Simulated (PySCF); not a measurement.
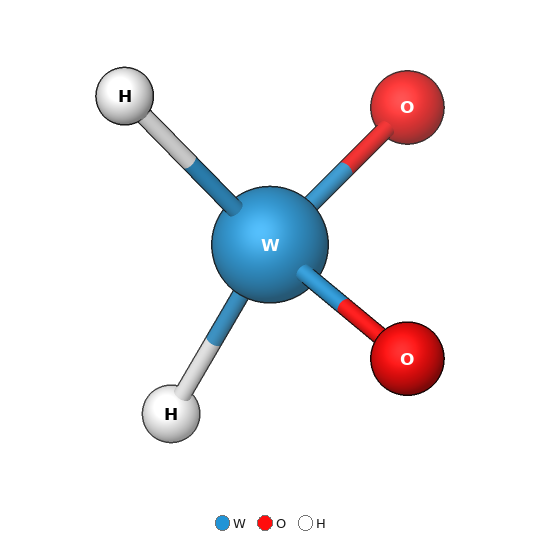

Rendered structure (ball-and-stick style). Every bond is drawn as one stick, whatever its order.

The species is neutral and a spin singlet. The computed structure is the end point of a PBE0/def2-TZVP with core potentials optimisation.

> Which formula does it have?

H2O2W, 5 atoms: 2 hydrogen, 2 oxygen and 1 tungsten.

> How many atoms are distinct by symmetry?

3: 1 W, 2 O, 2 H.

> How many bonds of each kind are drawn?

2 O–W, 2 W–H. Sticks follow a distance rule.

> What is the point group of this geometry?

C2v.

The parts below concern this one geometry. Atoms keep their numbers from picture to picture.

Shape

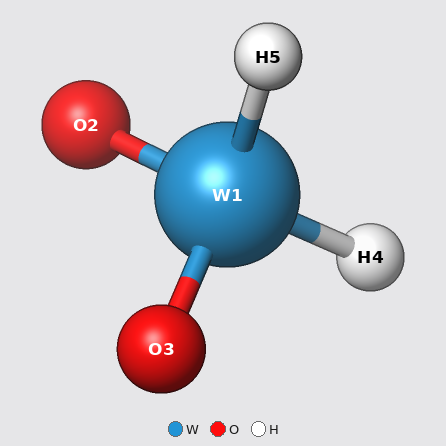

Give these bond angles: O2–W1–O3, O2–W1–H4, H4–W1–H5.

```csv
angle,degrees
O2–W1–O3,108.9
O2–W1–H4,107.1
H4–W1–H5,119.4
```

Electronic properties

Properties computed with RKS-based PBE0, W def2-TZVP with ECP60, O def2-TZVP, H def2-TZVP; scalar-relativistic core potentials; density fitting (PySCF 2.14.0).

> What is the ideal-gas entropy at 298 K (rigid rotor, harmonic)?

281.8 J/(mol K).

> Give the mean static polarisability at this level.

42.9 bohr³.

> Estimate the harmonic zero-point energy.

54.1 kJ/mol.

> Estimate the HOMO energy (Kohn–Sham orbital).

−9.57 eV.

Vibrations

Harmonic vibrations computed with RKS-based PBE0, W def2-TZVP with ECP60, O def2-TZVP, H def2-TZVP; scalar-relativistic core potentials; density fitting (PySCF 2.14.0) at a stationary point of the same level.

> List the wavenumbers.

9 modes: 349, 465, 653, 684, 786, 1038, 1082, 1991, 2004 cm⁻¹.

Bond orders

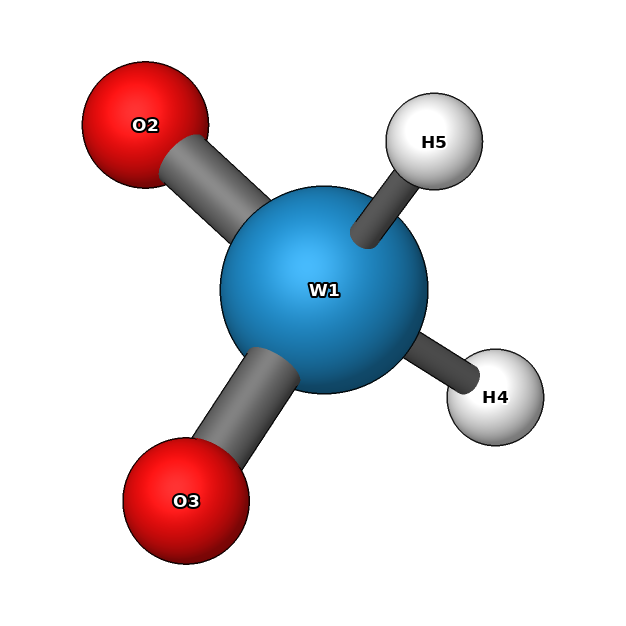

The thickness of each stick grows with its Mayer bond order. Level of theory: PBE0/def2-TZVP, core potentials on W (PySCF 2.14.0).

List the Mayer bond orders of W1–O2, W1–H4 (one bond of each equivalent set).

```json
{"bond": "W1–O2", "Mayer order": "2.15", "length (Å)": "1.690"}
{"bond": "W1–H4", "Mayer order": "0.97", "length (Å)": "1.732"}
```

The search tried a few shapes and spins; others may lie lower.

Run time: the PySCF run behind this (5 atoms in its input) took 25 s of wall time on 4 threads (processor not recorded).
